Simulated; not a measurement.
# CoSi2/CaF2/CoSi2: conductance against the thickness of the layer

Wanted: T(E), the conductance and its decay constant for CoSi2/CaF2/CoSi2. Both electrodes are CoSi2 fluorite(111); the barrier is CaF2 fluorite(111) (whole trilayers). In the first transport cell, after relaxation, the nearest pair of electrode and barrier is Si–F at 3.02 Å, along the normal, too long for a bond, at the lower face and Si–F at 3.02 Å, along the normal, too long for a bond, at the upper one. A gap without bonds adds to the barrier. All share a net of side 3.79 Å, which strains the lower electrode by +0.0 % and the barrier by -2.7 %, against typed lattice constants near PBE's. The first steps treat the bulk electrodes alone.

Program: an electronic-structure code. Level of theory: PBE DFT, plane waves, PAW files, in the first sound run; inputs show where later runs differ. Results are calculated unless marked as measured.

## 1. The starting structure

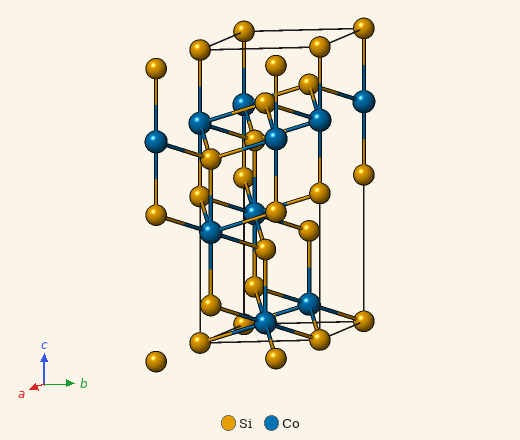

Start, viewed slightly off an axis; silicon orange, cobalt blue. 2×1×1 cells are drawn. Bonds to atoms that aren't drawn are left out. Some periodic images of atoms are drawn too.

## 2. Layer spacing of the electrode

The electrode is held to the junction's net and relaxed along the normal; its spacing is used for the ideal lead layers.

File input.yaml:

```yaml
crystal:
  lattice:
    - [3.79, 0.0, 0.0]
    - [-1.895, 3.2822362803, 0.0]
    - [0.0, 0.0, 9.283950671]
  atoms:
    - { symbol: Si, position: [0.0, 0.0, 0.0] }
    - { symbol: Co, position: [0.3333333333, 0.6666666667, 0.0833333333] }
    - { symbol: Si, position: [0.6666666667, 0.3333333333, 0.1666666667] }
    - { symbol: Si, position: [0.3333333333, 0.6666666667, 0.3333333333] }
    - { symbol: Co, position: [0.6666666667, 0.3333333333, 0.4166666667] }
    - { symbol: Si, position: [0.0, 0.0, 0.5] }
    - { symbol: Si, position: [0.6666666667, 0.3333333333, 0.6666666667] }
    - { symbol: Co, position: [0.0, 0.0, 0.75] }
    - { symbol: Si, position: [0.3333333333, 0.6666666667, 0.8333333333] }
kpoints:
  mp_grid: { grid: [12, 12, 3] }
scf:
  occupations: { method: fermi_dirac, width: 0.1 }
  max_iter: 150
hamiltonian:
  xc: pbe
relax:
  f_tol: 0.01
  max_steps: 40
  cell: { fix: [a, b, angles] }
```

Command:

```
> dft run input.yaml --threads 8 --pin off --max-ram 24576MiB --backend cpu --events-out ev --progress --plain --runs-dir out
```

Numbers of over 12 decimals in the logs are rounded to 6 here.

What it wrote:

```text
Engine: dft, aarch64-unknown-linux-gnu
Pseudopotentials: kind: paw
Pseudopotential: Si, paw, valence charge 4, recommended cutoff 420 eV (normal), Si.paw
Pseudopotential: Co, paw, valence charge 17, recommended cutoff 420 eV (normal), Co.paw
Functional definition: PBE
  parameter kappa = 0.804
  parameter beta = 0.066725
  exchange = pbe_x(kappa = kappa, mu = beta*pi^2/3)
  correlation = pbe_c(beta = beta)
Crystal: 9 atoms, lattice volume = 115.489 Å³
Basis set: ecut = 420 eV, 2263 PW (Γ), exchange–correlation on 54×54×128 points (8 copies of the dense FFT grid, shifted against one another)
Bands: 47, of which v1, the nominal top of the filled ones, is band 38 counted from 1 (37 counted from 0)
Symmetry: 36 space group operations
Space group: R-3m (ITA 166), of the structure as read, at distance tolerance 4.9e-5 Å
k-points: 50 of 432
Non-local potential: Si, projectors of the file, l = 0: 2, l = 1: 2, l = 2: 2
Non-local potential: Co, projectors of the file, l = 0: 3, l = 1: 2, l = 2: 3, l = 3: 1
PAW form: soft (Blöchl's): semilocal exchange-correlation on the pseudo side does not see the compensation charge
PAW one-centre angular grid: Si, 110 points (default); XC on 64 Gauss nodes
PAW one-centre angular grid: Co, 590 points (default); XC on 64 Gauss nodes
Initial density: superposition of atomic densities (neutral atoms: chi_scale 0, normalization atom), corrected by the library's trained network
Initial wavefunctions: pseudopotential atomic-orbital guess
Functional: x = pbe(κ = 0.804, μ = 0.219515), c = pbe(β = 0.066725)
SCF iter   1: F=—  HF=-19197.599378 eV  |F-HF|=—  |Δ(HF+E_count)|=         —  Δρ=5.15e-3  dr2=3.22e-2  ethr=1.77e-3  ⟨swp⟩=7.3  Hψ=9894  notcnv=0  defer=4
preconditioner: auto → Kerker (q_TF=auto, 2.539 Å⁻¹)  [metal: Δε(μ)=0.034 eV  Ē_g=7.159 eV  σ=0.100 eV  W_gap=0.08  n_scr=36 (ndim 8)  ℏωp=24.7 eV  f_vac=0.003  D(μ)=2.88/eV (n_scr^D=24)]
SCF iter   2: F=—  HF=-19197.598571 eV  |F-HF|=—  |Δ(HF+E_count)|=   8.07e-4  Δρ=3.69e-3  dr2=1.83e-2  ethr=4.30e-5  ⟨swp⟩=1.9  Hψ=3301  notcnv=0  defer=8
SCF iter   3: F=—  HF=-19197.599636 eV  |F-HF|=—  |Δ(HF+E_count)|=   1.06e-3  Δρ=4.97e-3  dr2=1.87e-2  ethr=2.44e-5  ⟨swp⟩=2.0  Hψ=3287  notcnv=0  defer=10
SCF iter   4: F=—  HF=-19197.598286 eV  |F-HF|=—  |Δ(HF+E_count)|=   1.35e-3  Δρ=2.17e-3  dr2=3.88e-3  ethr=2.44e-5  ⟨swp⟩=1.0  Hψ=2295  notcnv=0  defer=10
SCF iter   5: F=—  HF=-19197.598067 eV  |F-HF|=—  |Δ(HF+E_count)|=   2.19e-4  Δρ=9.77e-4  dr2=7.74e-4  ethr=5.17e-6  ⟨swp⟩=1.0  Hψ=2295  notcnv=0  defer=10
SCF iter   6: F=—  HF=-19197.598014 eV  |F-HF|=—  |Δ(HF+E_count)|=   5.30e-5  Δρ=1.71e-4  dr2=2.52e-5  ethr=1.03e-6  ⟨swp⟩=1.9  Hψ=2644  notcnv=0  defer=10
SCF iter   7: F=—  HF=-19197.597964 eV  |F-HF|=—  |Δ(HF+E_count)|=   5.07e-5  Δρ=5.14e-5  dr2=2.42e-6  ethr=3.35e-8  ⟨swp⟩=2.1  Hψ=3271  notcnv=0  defer=10
SCF iter   8: F=-19197.597964 eV  HF=-19197.597964 eV  |F-HF|=5.94e-8  |Δ(HF+E_count)|=   5.12e-8  Δρ=9.20e-6  dr2=6.66e-8  ethr=1.33e-10  ⟨swp⟩=3.4  Hψ=9916  notcnv=0
SCF 1 converged in 8 iterations: F = -19197.597964 eV  dr2 = 6.66e-8
  greatest PAW one-centre occupation: 1.000 electrons in one spin orbital (limit 2), on the Co atom at site 7 (counted from 0), in its partial waves of l = 0
relax step   1: F+E_penalty+E_count = -19197.59796372 eV  Δ(F+E_penalty+E_count) = +0.000e0 eV  max|allowed force component| = 1.347e-2 eV/Å  Δτ_max = 0.0000 Å  P = +0.036 GPa  Ω = 115.489 Å³  fix = [a, b, alpha, beta, gamma]  reactions: a +0.157, b +0.157 GPa  (8 SCF iters, dr2 threshold 1.00e-7 eV, accepted)
Crystal: 9 atoms, lattice volume = 115.427 Å³
Initial density: handed on by an earlier stage of this run
Initial wavefunctions: those handed on with the density
iter 1 solved again at ethr=5.57e-9 eV; its pass at ethr=3.10e-3 eV (dr2=4.18e-6 eV) is discarded
SCF iter   1: F=—  HF=-19197.598145 eV  |F-HF|=—  |Δ(HF+E_count)|=         —  Δρ=9.09e-5  dr2=4.54e-6  ethr=5.57e-9  ⟨swp⟩=3.4  Hψ=11547  notcnv=0
preconditioner: auto → Kerker (q_TF=auto, 2.539 Å⁻¹)  [metal: Δε(μ)=0.028 eV  Ē_g=7.172 eV  σ=0.100 eV  W_gap=0.07  n_scr=36 (ndim 8)  ℏωp=24.7 eV  f_vac=0.000  D(μ)=2.85/eV (n_scr^D=24)]
SCF iter   2: F=—  HF=-19197.598101 eV  |F-HF|=—  |Δ(HF+E_count)|=   4.45e-5  Δρ=4.98e-5  dr2=1.94e-6  ethr=5.57e-9  ⟨swp⟩=1.0  Hψ=2353  notcnv=0
SCF iter   3: F=—  HF=-19197.598100 eV  |F-HF|=—  |Δ(HF+E_count)|=   1.56e-7  Δρ=1.17e-5  dr2=2.02e-7  ethr=2.58e-9  ⟨swp⟩=1.2  Hψ=2604  notcnv=0
iter 4 did not close the SCF: its close was put off for the readings that it lacked (scf_convergence_deferred on its scf_iter line)
SCF iter   4: F=-19197.598100 eV  HF=-19197.598100 eV  |F-HF|=1.69e-8  |Δ(HF+E_count)|=   5.16e-9  Δρ=5.12e-6  dr2=3.76e-8  ethr=2.70e-10  ⟨swp⟩=2.3  Hψ=3502  notcnv=0
iter 5 did not close the SCF: its close was put off for the readings that it lacked (scf_convergence_deferred on its scf_iter line)
SCF iter   5: F=-19197.598100 eV  HF=-19197.598100 eV  |F-HF|=2.36e-9  |Δ(HF+E_count)|=   7.25e-9  Δρ=3.13e-6  dr2=9.48e-9  ethr=5.02e-11  ⟨swp⟩=2.0  Hψ=3340  notcnv=0
SCF iter   6: F=-19197.598100 eV  HF=-19197.598100 eV  |F-HF|=1.16e-10  |Δ(HF+E_count)|=   1.96e-9  Δρ=8.88e-7  dr2=6.34e-10  ethr=1.26e-11  ⟨swp⟩=2.0  Hψ=6814  notcnv=0
SCF 2 converged in 6 iterations: F = -19197.598100 eV  dr2 = 6.34e-10
relax step   2: F+E_penalty+E_count = -19197.59810049 eV  Δ(F+E_penalty+E_count) = -1.368e-4 eV  max|allowed force component| = 9.292e-3 eV/Å  Δτ_max = 0.0008 Å  P = +0.133 GPa  Ω = 115.427 Å³  energy of the carried Pulay correction = +2.742e-5 eV  fix = [a, b, alpha, beta, gamma]  reactions: a +0.232, b +0.232 GPa  (6 SCF iters, dr2 threshold 1.07e-7 eV, accepted)
Crystal: 9 atoms, lattice volume = 115.377 Å³
iter 1 solved again at ethr=8.70e-9 eV; its pass at ethr=3.10e-3 eV (dr2=6.53e-6 eV) is discarded
SCF iter   1: F=—  HF=-19197.598209 eV  |F-HF|=—  |Δ(HF+E_count)|=         —  Δρ=9.63e-5  dr2=6.53e-6  ethr=8.70e-9  ⟨swp⟩=2.7  Hψ=10422  notcnv=0
preconditioner: auto → Kerker (q_TF=auto, 2.539 Å⁻¹)  [metal: Δε(μ)=0.030 eV  Ē_g=7.175 eV  σ=0.100 eV  W_gap=0.07  n_scr=36 (ndim 8)  ℏωp=24.7 eV  f_vac=0.000  D(μ)=2.85/eV (n_scr^D=24)]
SCF iter   2: F=—  HF=-19197.598164 eV  |F-HF|=—  |Δ(HF+E_count)|=   4.49e-5  Δρ=5.52e-5  dr2=2.76e-6  ethr=8.70e-9  ⟨swp⟩=1.0  Hψ=2350  notcnv=0
SCF iter   3: F=—  HF=-19197.598164 eV  |F-HF|=—  |Δ(HF+E_count)|=   3.83e-7  Δρ=1.20e-5  dr2=1.52e-7  ethr=3.68e-9  ⟨swp⟩=2.3  Hψ=3395  notcnv=0
SCF iter   4: F=—  HF=-19197.598164 eV  |F-HF|=—  |Δ(HF+E_count)|=   1.18e-8  Δρ=4.20e-6  dr2=2.95e-8  ethr=2.02e-10  ⟨swp⟩=2.2  Hψ=3573  notcnv=0
iter 5 did not close the SCF: its close was put off for the readings that it lacked (scf_convergence_deferred on its scf_iter line)
SCF iter   5: F=-19197.598164 eV  HF=-19197.598164 eV  |F-HF|=5.71e-10  |Δ(HF+E_count)|=   7.16e-9  Δρ=2.64e-6  dr2=7.15e-9  ethr=3.94e-11  ⟨swp⟩=2.0  Hψ=3266  notcnv=0
SCF iter   6: F=-19197.598164 eV  HF=-19197.598164 eV  |F-HF|=5.46e-11  |Δ(HF+E_count)|=   1.92e-9  Δρ=7.39e-7  dr2=6.04e-10  ethr=9.53e-12  ⟨swp⟩=2.6  Hψ=7738  notcnv=0
SCF 3 converged in 6 iterations: F = -19197.598164 eV  dr2 = 6.04e-10
relax step   3: F+E_penalty+E_count = -19197.59816392 eV  Δ(F+E_penalty+E_count) = -6.342e-5 eV  max|allowed force component| = 1.408e-3 eV/Å  Δτ_max = 0.0011 Å  P = +0.211 GPa  Ω = 115.377 Å³  energy of the carried Pulay correction = +4.952e-5 eV  fix = [a, b, alpha, beta, gamma]  reactions: a +0.308, b +0.308 GPa  (6 SCF iters, dr2 threshold 1.05e-8 eV, accepted)
Initial wavefunctions: pseudopotential atomic-orbital guess (no wavefunctions were taken with the density)
iter 1 solved again at ethr=4.36e-6 eV; its pass at ethr=3.10e-3 eV (dr2=3.27e-3 eV) is discarded
SCF iter   1: F=—  HF=-19197.598166 eV  |F-HF|=—  |Δ(HF+E_count)|=         —  Δρ=4.44e-6  dr2=4.08e-9  ethr=4.36e-6  ⟨swp⟩=2.9  Hψ=14695  notcnv=0
eigensolver tolerance schedule: the retry pair's looser diagonalisation over-reported the residual by 800538.06 of it (diagonalisation noise at an unbounded share of the residual, at the tolerance the schedule requests for it); recorded, not acted on — ethr = c·dr2/N_el stays at c = 1.0e-1
preconditioner: auto → Kerker (q_TF=auto, 2.539 Å⁻¹)  [metal: Δε(μ)=0.029 eV  Ē_g=7.175 eV  σ=0.100 eV  W_gap=0.07  n_scr=36 (ndim 8)  ℏωp=24.7 eV  f_vac=0.000  D(μ)=2.85/eV (n_scr^D=24)]
SCF iter   2: F=—  HF=-19197.598124 eV  |F-HF|=—  |Δ(HF+E_count)|=   4.12e-5  Δρ=1.78e-6  dr2=1.71e-9  ethr=5.44e-12  ⟨swp⟩=4.0  Hψ=7009  notcnv=0
SCF iter   3: F=—  HF=-19197.598124 eV  |F-HF|=—  |Δ(HF+E_count)|=  5.82e-11  Δρ=8.19e-7  dr2=6.46e-10  ethr=2.28e-12  ⟨swp⟩=1.9  Hψ=4105  notcnv=0
SCF iter   4: F=—  HF=-19197.598124 eV  |F-HF|=—  |Δ(HF+E_count)|=  6.18e-11  Δρ=4.56e-7  dr2=1.51e-10  ethr=1.00e-12  ⟨swp⟩=2.1  Hψ=3201  notcnv=0
iter 5 did not close the SCF: its close was put off for the readings that it lacked (scf_convergence_deferred on its scf_iter line)
SCF iter   5: F=-19197.598124 eV  HF=-19197.598124 eV  |F-HF|=1.09e-11  |Δ(HF+E_count)|=  1.09e-11  Δρ=1.60e-7  dr2=3.49e-11  ethr=1.00e-12  ⟨swp⟩=1.0  Hψ=2350  notcnv=0
iter 6 did not close the SCF: its close was put off for the readings that it lacked (scf_convergence_deferred on its scf_iter line)
SCF iter   6: F=-19197.598124 eV  HF=-19197.598124 eV  |F-HF|=7.28e-12  |Δ(HF+E_count)|=  1.46e-11  Δρ=1.04e-7  dr2=8.80e-12  ethr=1.00e-12  ⟨swp⟩=1.0  Hψ=2350  notcnv=0
iter 7 did not close the SCF: its close was put off for the readings that it lacked (scf_convergence_deferred on its scf_iter line)
SCF iter   7: F=-19197.598124 eV  HF=-19197.598124 eV  |F-HF|=7.28e-12  |Δ(HF+E_count)|=    0.00e0  Δρ=3.72e-8  dr2=1.24e-12  ethr=1.00e-12  ⟨swp⟩=1.0  Hψ=2350  notcnv=0
iter 8 did not close the SCF: its close was put off for the readings that it lacked (scf_convergence_deferred on its scf_iter line)
SCF iter   8: F=-19197.598124 eV  HF=-19197.598124 eV  |F-HF|=0.00e0  |Δ(HF+E_count)|=    0.00e0  Δρ=1.35e-8  dr2=1.50e-13  ethr=1.00e-12  ⟨swp⟩=1.0  Hψ=2350  notcnv=0
SCF iter   9: F=-19197.598124 eV  HF=-19197.598124 eV  |F-HF|=0.00e0  |Δ(HF+E_count)|=  7.28e-12  Δρ=3.90e-9  dr2=1.12e-14  ethr=1.00e-12  ⟨swp⟩=1.0  Hψ=4903  notcnv=0
SCF 4 converged in 9 iterations: F = -19197.598124 eV  dr2 = 1.12e-14
relax step   4: F+E_penalty+E_count = -19197.59812448 eV  Δ(F+E_penalty+E_count) = +3.944e-5 eV  max|allowed force component| = 1.412e-3 eV/Å  Δτ_max = 0.0000 Å  P = +0.211 GPa  Ω = 115.377 Å³  fix = [a, b, alpha, beta, gamma]  reactions: a +0.308, b +0.308 GPa  stress off target by 1.65e-2 GPa on what of the cell is left free  SCF on the basis re-selected at this cell (its energy is not comparable with the rows above)  (9 SCF iters)
basis re-selected at this cell: Δ(F+E_penalty+E_count) = +3.944e-5 eV, ΔP = -0.001 GPa vs the last step (what re-selecting the basis moved, of the pressure what is left beyond the Pulay correction that the steps carried, after the strain that the cell walked since its last selection, with what the two solves' SCF thresholds leave and, on support functions, any second-order correction that the steps lacked; it is no m [...]
SCF converged after 9 iterations
Free energy (F): -19197.598124 eV
Harris-Foulkes:  -19197.598124 eV  (|F-HF|=0.00e0)
Internal energy: -19197.500720 eV  (E = F + TS)
E sigma→0 (E₀):  -19197.549422 eV
Entropy (-TS):   -0.097404 eV (-10.823 meV/atom)
Fermi energy:    12.858933 eV
--- Per-component energies (eV) ---
  E_band       = -853.648269
  E_kinetic    = 1642.316529
  E_local      = -12292.665996  (includes V_loc(G=0)·N_el)
  E_nonlocal   = 1503.684763
  E_hartree    = 5348.254327
  E_xc         = -822.203583
  E_vxc        = -915.638006  (∫ρ·V_xc dr)
  E_paw        = -7624.287515  (= ΣΔE_a)
  E_vpaw       = -1487.854681  (= ΣTr[D̂ρ^β])
  E_aug_tail   = 0.000468  (compensation charges beyond the density's cutoff)
  E_ewald      = -6952.599715
  E_smearing   = -0.097404  (= −TS)
  E_closure    = 0.000000  (closes the sum)
  Σ components = -19197.598124   (vs F -19197.598124, Δ=0.00e0)
--- Forces (eV/Å), atoms counted from 1 ---
  atom   1  Si    -0.00000000    -0.00000000     0.00141225
  atom   2  Co    -0.00000000     0.00000000     0.00000000
  atom   3  Si     0.00000000     0.00000000    -0.00141225
  atom   4  Si     0.00000000    -0.00000000     0.00141225
  atom   5  Co     0.00000000     0.00000000     0.00000000
  atom   6  Si     0.00000000     0.00000000    -0.00141225
  atom   7  Si     0.00000000     0.00000000     0.00141225
  atom   8  Co     0.00000000     0.00000000     0.00000000
  atom   9  Si    -0.00000000     0.00000000    -0.00141225
  max |Σ_I F_I| component: 4.32e-17 eV/Å
--- Stress (GPa, compression-positive) ---
        0.307722       0.000000       0.000000
        0.000000       0.307722       0.000000
        0.000000      -0.000000       0.016479
  P = ⅓ Tr σ = 0.2106 GPa (2.106 kbar)
--- Relaxed structure (3 steps of the walk, 3 accepted, 1 SCFs on fresh bases) ---
  F+E_penalty+E_count = -19197.59812448 eV   max|allowed force component| = 1.412e-3 eV/Å   (the final SCF, on the basis selected at the relaxed cell)
  cell:  # Å, volume = 115.3769 Å³
    - [3.790000, 0, 0]
    - [-1.895000, 3.282236, 0]
    - [0, 0, 9.274914]
  atoms:
    - { symbol: Si, position: [0, 0, 0.000203459] }
    - { symbol: Co, position: [0.333333, 0.666667, 0.083333] }
    - { symbol: Si, position: [0.666667, 0.333333, 0.166463] }
    - { symbol: Si, position: [0.333333, 0.666667, 0.333537] }
    - { symbol: Co, position: [0.666667, 0.333333, 0.416667] }
    - { symbol: Si, position: [0, 0, 0.499797] }
    - { symbol: Si, position: [0.666667, 0.333333, 0.666870] }
    - { symbol: Co, position: [0, 0, 0.750000] }
    - { symbol: Si, position: [0.333333, 0.666667, 0.833130] }
```

Wall time 11 s (8 threads of Arm Neoverse V1, shared host); peak memory 0.71 GiB.

This run has no spin polarisation, although Co can carry a moment.

Little changed from the start: no atom moved by 0.005 Å and no cell edge by 0.1 %.

Numbers from this step:

| Property | Result |
| --- | --- |
| free energy | -19197.5981 eV |
| Fermi energy | 12.86 eV |
| pressure | 0.2106 GPa |

[end of part 1 of 6]

[Logs are printed without paths, hosts, clocks, repeated set-up lines and the standing remarks that a program may print on its own settings, such as how far it seeks lower states.]

[Hosts, paths, dates, database ids (printed as entryN), source tags and the programs' standing remarks are cut or masked in the printed files.]
